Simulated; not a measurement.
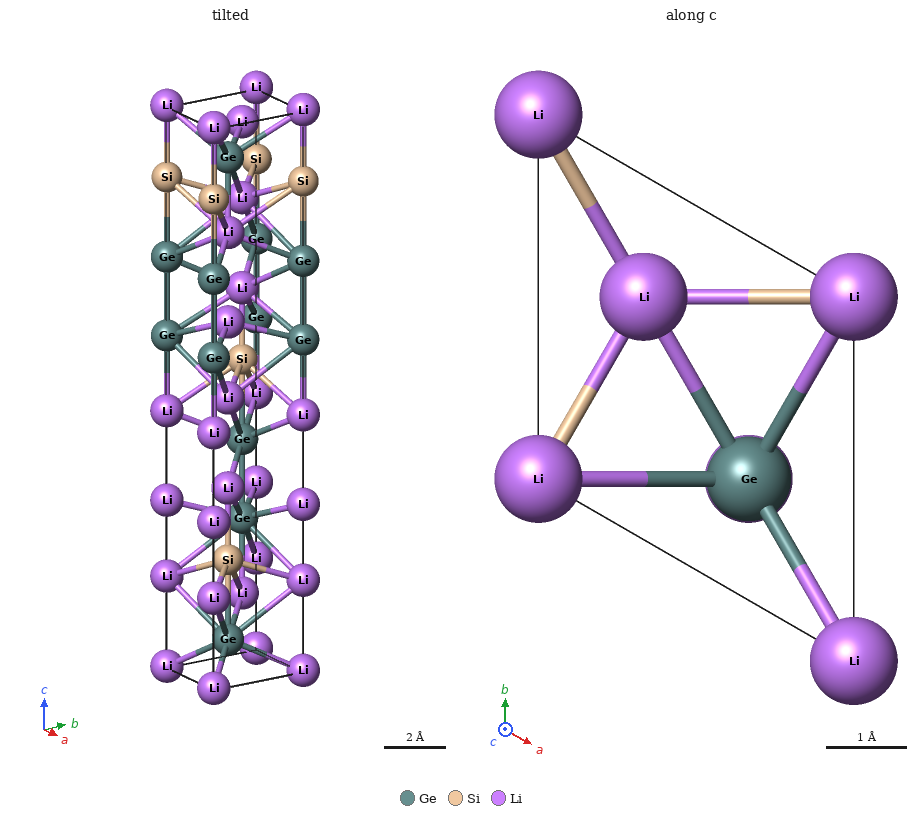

The crystal in a ball-and-stick representation, seen slightly off an axis and along the c axis. The box is the conventional unit cell; atoms on or close to its faces, edges and corners are drawn wherever they repeat. Cell: a = 4.57 Å, b = 4.57 Å, c = 18.79 Å, α = 90.00°, β = 90.00°, γ = 120.00°.

Provenance: a generated cell, made by putting these elements into a known structure type (the compound may or may not exist in this form); not relaxed. The program was used for an electronic-structure calculation on it.

### What is this?

The structure is one of Li₄SiGe₂. The lattice is rhombohedral (trigonal R) and the space group R3m (No. 160). Counting shared atoms by their share gives 12 Li, 3 Si, 6 Ge, or 21 atoms.

Electronic-structure method: DFT, PAW plane waves, PBE, spin-orbit. Parameters: plane waves up to 420 eV, k-points about 0.27 Å⁻¹ apart, Fermi-Dirac smearing of 0.1 eV, no moments seeded, so the run stays non-magnetic, spinor wavefunctions.

### Does it come out as a metal, or with a gap?

A metal: bands cross the Fermi level.

### What does a Bader analysis give?

Li +0.83 e; Si -1.01 e; Ge -1.45 to -0.88 e.

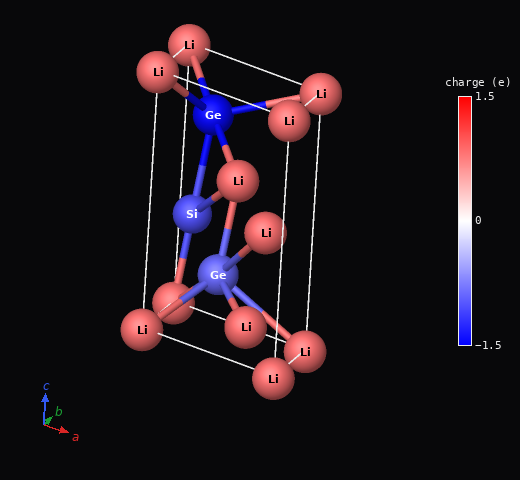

The atoms coloured by those charges. The run's cell of 7 atoms is drawn, so axes and origin can differ from the first picture.

### Does this geometry sit at a stationary point of the energy?

No. The largest force is 1.09 eV/Å, on Li. The pressure is 0.2 GPa. The stress isn't hydrostatic: its largest component is 5.3 GPa.

The run behind this (7 atoms in its input) took 40 s of wall time on 4 threads (processor not recorded). The program was a development build.
